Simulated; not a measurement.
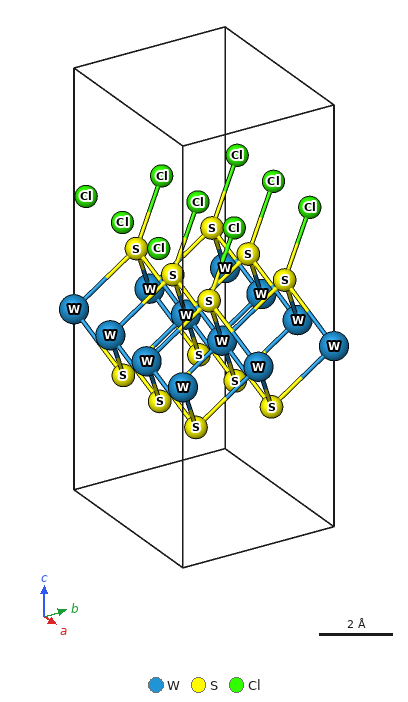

The starting structure (ball-and-stick view of the 3 × 2 repeat of the cell, with the vacuum cut short, seen slightly off an axis). An atom can appear more than once, as a periodic image.

**Geometry relaxation of WS2Cl (part 1 of 3)**

WS2Cl (slab, 4 atoms in the cell), computed with DFT PBE+D3(BJ), scalar-relativistic, plane waves, PAW, PAW set soft_1, spin-polarised.

The input holds or restrains some coordinates. Forces given for the steps count only the free coordinates.

### The program's output
```
Engine: dft, x86_64-unknown-linux-gnu
Pseudopotentials: kind: paw
Pseudopotential: W, paw, valence charge 14, recommended cutoff 420 eV (normal), [file]
Pseudopotential: S, paw, valence charge 6, recommended cutoff 420 eV (normal), [file]
Pseudopotential: Cl, paw, valence charge 7, recommended cutoff 420 eV (normal), [file]
Functional definition: PBE
  parameter kappa = 0.804
  parameter beta = 0.06672455060314922
  exchange = pbe_x(kappa = kappa, mu = beta*pi^2/3)
  correlation = pbe_c(beta = beta)
Crystal: 4 atoms, lattice volume = 162.479 Å³
Basis set: ecut = 420 eV, 3171 PW (Γ), exchange–correlation on 48×48×250 points (8 copies of the dense FFT grid, shifted against one another)
Bands: 21, of which v1, the nominal top of the filled ones, is band 17 counted from 1 (16 counted from 0)
Symmetry: 1 space group operations
k-points: 41 of 81 (time reversal used)
Non-local potential: W, projectors of the file, l = 0: 3, l = 1: 2, l = 2: 2, l = 3: 1
Non-local potential: S, projectors of the file, l = 0: 2, l = 1: 2, l = 2: 1
Non-local potential: Cl, projectors of the file, l = 0: 2, l = 1: 2, l = 2: 1
PAW form: soft (Blöchl's): semilocal exchange-correlation on the pseudo side does not see the compensation charge
PAW one-centre angular grid: W, 590 points (default); XC on 64 Gauss nodes
PAW one-centre angular grid: S, 110 points (default); XC on 64 Gauss nodes
PAW one-centre angular grid: Cl, 110 points (default); XC on 64 Gauss nodes
Initial density: superposition of atomic densities (neutral atoms: chi_scale 0, normalization atom)
Starting moments: Σ|m| = 1 μB on 1 of 4 sites
Initial wavefunctions: pseudopotential atomic-orbital guess
Functional: x = pbe(κ = 0.804, μ = 0.2195149727645171), c = pbe(β = 0.06672455060314922)
SCF iter   1: F=—  HF=-13271.379245 eV  |F-HF|=—  |Δ(HF+E_count)|=         —  Δρ=1.77e-2 (↑1.54e-2 ↓1.77e-2)  dr2=1.40e0  dr2_m=1.14e-1  M=0.375 μB ∫|m|=0.395 μB  β_m=0.48  ethr=3.10e-3  p=0.000 e·Å  D=1.27e-7 V/Å  ΔV_dip=-0.00 eV  dr2_dipole=1.15e-2  V_vac-E_F(+/−)=5.87/5.87 eV  ⟨swp⟩=11.2  Hψ=13012  notcnv=0
Mixer restart at iter 1: flushing history
efield: sawtooth ramp at fractional position 0.8297 (placed from the atoms, in the widest stretch of the axis that holds none; the zero of the levels goes with the place), width 0.0400; the density the first Hamiltonian is built on has a dipole p = 0.000 e·Å; the dipole correction subtracts the counter field D = 1.27e-7 V/Å, which shifts the + side's vacuum level by -0.00 eV against the − side's; the planar-averaged density in the ramp window peaks in size at 1.8e-7 e/Å³
preconditioner: auto → LDOS  [metal: Δε(μ)=0.042 eV  Ē_g=9.018 eV  σ=0.100 eV  W_gap=0.23  n_scr=12 (ndim 8)  ℏωp=14.6 eV  f_vac=0.546  D(μ)=2.78/eV (n_scr^D=10)]
spin=Collinear: LDOS preconditioning applied to the charge; magnetization (m = ρ↑ − ρ↓) channel mixes plain (no charge-response kernel on spin).
SCF iter   2: F=—  HF=-13271.364110 eV  |F-HF|=—  |Δ(HF+E_count)|=   1.51e-2  Δρ=1.14e-2 (↑1.01e-2 ↓1.14e-2)  dr2=5.59e-1  dr2_m=4.64e-2  M=0.313 μB ∫|m|=0.329 μB  β_m=0.52  ethr=3.10e-3  p=-0.017 e·Å  D=-1.88e-2 V/Å  ΔV_dip=0.35 eV  dr2_dipole=5.55e-3  V_vac-E_F(+/−)=5.84/5.49 eV  ⟨swp⟩=2.2  Hψ=2863  notcnv=0  defer=11
density mixer auto → msr1: a metal under ldos (density of states about μ 0.87 of a free-electron gas's, 12 screened modes)
SCF iter   3: F=—  HF=-13271.504677 eV  |F-HF|=—  |Δ(HF+E_count)|=   1.41e-1  Δρ=2.97e-3 (↑2.97e-3 ↓2.55e-3)  dr2=4.90e-2  dr2_m=2.80e-3  M=0.159 μB ∫|m|=0.173 μB  β_m=0.76  ethr=1.69e-3  p=-0.043 e·Å  D=-4.77e-2 V/Å  ΔV_dip=0.89 eV  dr2_dipole=2.74e-3  V_vac-E_F(+/−)=5.84/4.95 eV  ⟨swp⟩=3.0  Hψ=3406  notcnv=0  defer=11
SCF iter   4: F=—  HF=-13271.531541 eV  |F-HF|=—  |Δ(HF+E_count)|=         —  Δρ=1.41e-3 (↑1.41e-3 ↓1.35e-3)  dr2=8.56e-3  dr2_m=1.19e-3  M=0.060 μB ∫|m|=0.066 μB  β_m=0.76  ethr=1.49e-4  p=-0.043 e·Å  D=-4.75e-2 V/Å  ΔV_dip=0.89 eV  dr2_dipole=4.65e-6  V_vac-E_F(+/−)=5.89/5.01 eV  ⟨swp⟩=2.7  Hψ=3720  notcnv=0  defer=11
SCF iter   5: F=—  HF=-13271.528953 eV  |F-HF|=—  |Δ(HF+E_count)|=   2.59e-3  Δρ=4.62e-4 (↑3.71e-4 ↓4.62e-4)  dr2=4.19e-4  dr2_m=1.89e-4  M=0.039 μB ∫|m|=0.043 μB  β_m=0.79  ethr=2.59e-5  p=-0.044 e·Å  D=-4.94e-2 V/Å  ΔV_dip=0.92 eV  dr2_dipole=5.27e-7  V_vac-E_F(+/−)=5.88/4.95 eV  ⟨swp⟩=2.7  Hψ=3477  notcnv=0  defer=11
SCF iter   6: F=—  HF=-13271.529191 eV  |F-HF|=—  |Δ(HF+E_count)|=   2.38e-4  Δρ=2.29e-4 (↑2.29e-4 ↓2.29e-4)  dr2=1.23e-4  dr2_m=6.26e-5  M=0.026 μB ∫|m|=0.028 μB  β_m=0.82  ethr=1.27e-6  p=-0.043 e·Å  D=-4.80e-2 V/Å  ΔV_dip=0.90 eV  dr2_dipole=1.84e-8  V_vac-E_F(+/−)=5.87/4.98 eV  ⟨swp⟩=3.0  Hψ=3695  notcnv=0  defer=11
SCF iter   7: F=—  HF=-13271.529265 eV  |F-HF|=—  |Δ(HF+E_count)|=   7.40e-5  Δρ=1.22e-4 (↑1.22e-4 ↓9.40e-5)  dr2=3.62e-5  dr2_m=1.27e-5  M=0.013 μB ∫|m|=0.014 μB  β_m=0.82  ethr=3.73e-7  p=-0.042 e·Å  D=-4.70e-2 V/Å  ΔV_dip=0.88 eV  dr2_dipole=5.61e-6  V_vac-E_F(+/−)=5.86/4.98 eV  ⟨swp⟩=3.0  Hψ=4026  notcnv=0  defer=11
SCF iter   8: F=—  HF=-13271.529274 eV  |F-HF|=—  |Δ(HF+E_count)|=   9.12e-6  Δρ=5.06e-5 (↑4.81e-5 ↓5.06e-5)  dr2=2.60e-6  dr2_m=3.45e-6  M=0.007 μB ∫|m|=0.008 μB  β_m=0.91  ethr=1.10e-7  p=-0.042 e·Å  D=-4.72e-2 V/Å  ΔV_dip=0.88 eV  dr2_dipole=1.01e-6  V_vac-E_F(+/−)=5.87/4.98 eV  ⟨swp⟩=2.3  Hψ=2960  notcnv=0  defer=11
SCF iter   9: F=—  HF=-13271.529282 eV  |F-HF|=—  |Δ(HF+E_count)|=   7.95e-6  Δρ=1.84e-5 (↑1.30e-5 ↓1.84e-5)  dr2=8.93e-7  dr2_m=2.10e-7  M=0.001 μB ∫|m|=0.002 μB  β_m=0.86  ethr=7.88e-9  p=-0.042 e·Å  D=-4.73e-2 V/Å  ΔV_dip=0.88 eV  dr2_dipole=2.13e-8  V_vac-E_F(+/−)=5.87/4.98 eV  ⟨swp⟩=3.1  Hψ=3850  notcnv=0  defer=11
SCF iter  10: F=—  HF=-13271.529282 eV  |F-HF|=—  |Δ(HF+E_count)|=   1.94e-7  Δρ=7.54e-6 (↑5.31e-6 ↓7.54e-6)  dr2=2.28e-7  dr2_m=4.40e-8  M=0.001 μB ∫|m|=0.001 μB  β_m=0.93  ethr=2.71e-9  p=-0.043 e·Å  D=-4.73e-2 V/Å  ΔV_dip=0.88 eV  dr2_dipole=8.31e-8  V_vac-E_F(+/−)=5.87/4.98 eV  ⟨swp⟩=2.3  Hψ=3071  notcnv=0  defer=11
SCF iter  11: F=—  HF=-13271.529282 eV  |F-HF|=—  |Δ(HF+E_count)|=   7.88e-8  Δρ=3.30e-6 (↑2.31e-6 ↓3.30e-6)  dr2=5.24e-8  dr2_m=7.45e-9  M=0.000 μB ∫|m|=0.000 μB  β_m=0.87  ethr=6.92e-10  p=-0.042 e·Å  D=-4.73e-2 V/Å  ΔV_dip=0.88 eV  dr2_dipole=2.97e-9  V_vac-E_F(+/−)=5.87/4.98 eV  ⟨swp⟩=3.9  Hψ=6572  notcnv=0
SCF iter  12: F=-13271.529282 eV  HF=-13271.529282 eV  |F-HF|=2.81e-9  |Δ(HF+E_count)|=   7.22e-9  Δρ=8.77e-7 (↑8.77e-7 ↓7.19e-7)  dr2=3.14e-9  dr2_m=3.94e-10  M=0.000 μB ∫|m|=0.000 μB  ethr=1.59e-10  p=-0.042 e·Å  D=-4.73e-2 V/Å  ΔV_dip=0.88 eV  dr2_dipole=1.58e-11  V_vac-E_F(+/−)=5.87/4.98 eV  ⟨swp⟩=2.2  Hψ=3446  notcnv=0
WARN: the starting moments were not kept: the SCF closed with an absolute magnetisation of 9.1e-5 μB, where they sum to 1 μB in size (1 site). That is at most 0.1 of that sum. Measured as dr2_m measures the in/out step, that magnetisation stands 1.0e-9 eV from none, at or under the dr2_threshold of 1.6e-5 eV: it is no larger than a step whose dr2_m would equal this threshold. The system may hold no moment; this SCF shows only that its start led to no more than that. To try another start: raise the starting moments (crystal.atoms[].spin, magnetization.per_species, magnetization.initial_magnetization, or on a non-collinear deck that types none of these the spinor_matrix: blocks that start its atoms; where the total moment is fixed, keep their sum and leave initial_magnetization as it is; typed ones take the place of any that the run laid by itself, positive ones on a crystal's lanthanoids without a Hubbard term where scf.initial_density.shell_occupations: [] is typed) or, if the notice of its spin-set hold's release reads "site moments contracting" or "site moments show no strong build", lengthen the hold (scf.mixing.spin_hold: { on: { confirm: 4 } }). Each may lead to a state that holds a moment. A second SCF, from the converged charge density, with the starting moments and any scf.initial_density.shell_occupations laid on it anew, would have followed, and was not run: the deck does not ask for one (magnetization.retry_lost_moments is false, the default). To let it run, set magnetization.retry_lost_moments: true and run the deck again, where that key's refused combinations let it; where memory then withholds it, that run's warning says so.
SCF 1 converged in 12 iterations: F = -13271.529282 eV  dr2 = 3.14e-9
  greatest PAW one-centre occupation: 0.999 electrons in one spin orbital (limit 2), on the W atom at site 0 (counted from 0), in its partial waves of l = 0
relax step   1: F+E_penalty+E_count = -13271.52928241 eV  Δ(F+E_penalty+E_count) = +0.000e0 eV  max|allowed force component| = 9.089e-1 eV/Å  Δτ_max = 0.0000 Å  (12 SCF iters, dr2 threshold 1.56e-5 eV, accepted)
Initial density: handed on by an earlier stage of this run
Starting moments: Σ|m| = 1 μB on 1 of 4 sites; this step starts from the density that it was given
Initial wavefunctions: those handed on with the density
iter 1 solved again at ethr=2.88e-4 eV; its pass at ethr=3.10e-3 eV (dr2=9.52e-2 eV) is discarded
SCF iter   1: F=—  HF=-13271.575749 eV  |F-HF|=—  |Δ(HF+E_count)|=         —  Δρ=1.90e-3 (↑1.75e-3 ↓1.90e-3)  dr2=9.71e-2  dr2_m=1.41e-3  M=0.011 μB ∫|m|=0.024 μB  β_m=0.30  ethr=2.88e-4  p=-0.042 e·Å  D=-4.73e-2 V/Å  ΔV_dip=0.88 eV  dr2_dipole=3.53e-2  V_vac-E_F(+/−)=5.91/5.03 eV  ⟨swp⟩=1.1  Hψ=5889  notcnv=0  defer=4
efield: sawtooth ramp at fractional position 0.8297 (handed on by an earlier solve), width 0.0400; the density the first Hamiltonian is built on has a dipole p = -0.042 e·Å; the dipole correction subtracts the counter field D = -4.73e-2 V/Å, which shifts the + side's vacuum level by +0.88 eV against the − side's; the planar-averaged density in the ramp window peaks in size at 7.2e-7 e/Å³
preconditioner: auto → LDOS  [metal: Δε(μ)=0.004 eV  Ē_g=8.688 eV  σ=0.100 eV  W_gap=0.02  n_scr=12 (ndim 8)  ℏωp=14.6 eV  f_vac=0.549  D(μ)=3.58/eV (n_scr^D=10)]
spin=Collinear: LDOS preconditioning applied to the charge; magnetization (m = ρ↑ − ρ↓) channel mixes plain (no charge-response kernel on spin).
SCF iter   2: F=—  HF=-13271.572588 eV  |F-HF|=—  |Δ(HF+E_count)|=   3.16e-3  Δρ=1.26e-3 (↑1.22e-3 ↓1.26e-3)  dr2=5.33e-2  dr2_m=7.65e-4  M=0.009 μB ∫|m|=0.020 μB  β_m=0.57  ethr=2.88e-4  p=-0.045 e·Å  D=-5.02e-2 V/Å  ΔV_dip=0.94 eV  dr2_dipole=1.98e-2  V_vac-E_F(+/−)=5.95/5.02 eV  ⟨swp⟩=1.0  Hψ=1722  notcnv=0  defer=4
density mixer auto → msr1: a metal under ldos (density of states about μ 0.89 of a free-electron gas's, 12 screened modes)
SCF iter   3: F=—  HF=-13271.569850 eV  |F-HF|=—  |Δ(HF+E_count)|=   2.74e-3  Δρ=2.94e-4 (↑2.59e-4 ↓2.94e-4)  dr2=3.53e-3  dr2_m=2.19e-5  M=0.004 μB ∫|m|=0.007 μB  β_m=0.60  ethr=1.61e-4  p=-0.051 e·Å  D=-5.66e-2 V/Å  ΔV_dip=1.06 eV  dr2_dipole=1.43e-3  V_vac-E_F(+/−)=6.05/4.99 eV  ⟨swp⟩=1.5  Hψ=1826  notcnv=0  defer=4
SCF iter   4: F=—  HF=-13271.569486 eV  |F-HF|=—  |Δ(HF+E_count)|=   3.64e-4  Δρ=1.12e-4 (↑1.12e-4 ↓1.02e-4)  dr2=9.97e-5  dr2_m=4.00e-6  M=0.002 μB ∫|m|=0.003 μB  β_m=0.72  ethr=1.07e-5  p=-0.053 e·Å  D=-5.96e-2 V/Å  ΔV_dip=1.11 eV  dr2_dipole=3.67e-5  V_vac-E_F(+/−)=6.09/4.98 eV  ⟨swp⟩=2.0  Hψ=2627  notcnv=0  defer=4
iter 5 did not close the SCF: its close was put off for a magnetic moment that had not settled (scf_convergence_deferred on its scf_iter line)
SCF iter   5: F=-13271.569516 eV  HF=-13271.569516 eV  |F-HF|=1.99e-7  |Δ(HF+E_count)|=   2.95e-5  Δρ=2.79e-5 (↑2.79e-5 ↓2.53e-5)  dr2=3.76e-6  dr2_m=2.51e-7  M=0.001 μB ∫|m|=0.002 μB  β_m=0.75  ethr=1.56e-7  p=-0.054 e·Å  D=-6.04e-2 V/Å  ΔV_dip=1.13 eV  dr2_dipole=2.30e-9  V_vac-E_F(+/−)=6.11/4.98 eV  ⟨swp⟩=8.5  Hψ=10280  notcnv=0
iter 6 did not close the SCF: its close was put off for a magnetic moment that had not settled (scf_convergence_deferred on its scf_iter line)
SCF iter   6: F=-13271.569517 eV  HF=-13271.569518 eV  |F-HF|=5.31e-7  |Δ(HF+E_count)|=   1.92e-6  Δρ=1.02e-5 (↑8.83e-6 ↓1.02e-5)  dr2=8.77e-7  dr2_m=4.07e-8  M=0.001 μB ∫|m|=0.001 μB  β_m=0.81  ethr=1.14e-8  p=-0.054 e·Å  D=-6.06e-2 V/Å  ΔV_dip=1.13 eV  dr2_dipole=9.84e-8  V_vac-E_F(+/−)=6.11/4.98 eV  ⟨swp⟩=1.9  Hψ=5236  notcnv=0
SCF iter   7: F=-13271.569518 eV  HF=-13271.569518 eV  |F-HF|=4.11e-8  |Δ(HF+E_count)|=   2.18e-7  Δρ=3.93e-6 (↑3.93e-6 ↓3.64e-6)  dr2=8.65e-8  dr2_m=1.33e-8  M=0.001 μB ∫|m|=0.001 μB  ethr=2.66e-9  p=-0.054 e·Å  D=-6.06e-2 V/Å  ΔV_dip=1.13 eV  dr2_dipole=6.39e-11  V_vac-E_F(+/−)=6.11/4.98 eV  ⟨swp⟩=1.3  Hψ=4762  notcnv=0
the starting moments were not kept: the SCF closed with an absolute magnetisation of 5.8e-4 μB, where they sum to 1 μB in size (1 site). That is at most 0.1 of that sum. Measured as dr2_m measures the in/out step, that magnetisation stands 4.1e-8 eV from none, at or under the dr2_threshold of 5.2e-5 eV: it is no larger than a step whose dr2_m would equal this threshold.
SCF 2 converged in 7 iterations: F = -13271.569518 eV  dr2 = 8.65e-8
relax step   2: F+E_penalty+E_count = -13271.56951788 eV  Δ(F+E_penalty+E_count) = -4.024e-2 eV  max|allowed force component| = 4.743e-1 eV/Å  Δτ_max = 0.0591 Å  (7 SCF iters, dr2 threshold 5.16e-5 eV, accepted)
iter 1 solved again at ethr=3.70e-4 eV; its pass at ethr=3.10e-3 eV (dr2=1.22e-1 eV) is discarded
```

Cost: the PBE+D3(BJ) relaxation behind this (4 atoms in its input) took 75 s of wall time on one thread of Intel Xeon 6975P-C (Granite Rapids), with a peak memory of 0.6 GiB. Launch command: `dft run input.yaml --threads 1 --pin off --max-ram 3072MiB --backend cpu --events-out ev --progress --plain --runs-dir out`. The host was shared, so the time is rough. The program was a development build.
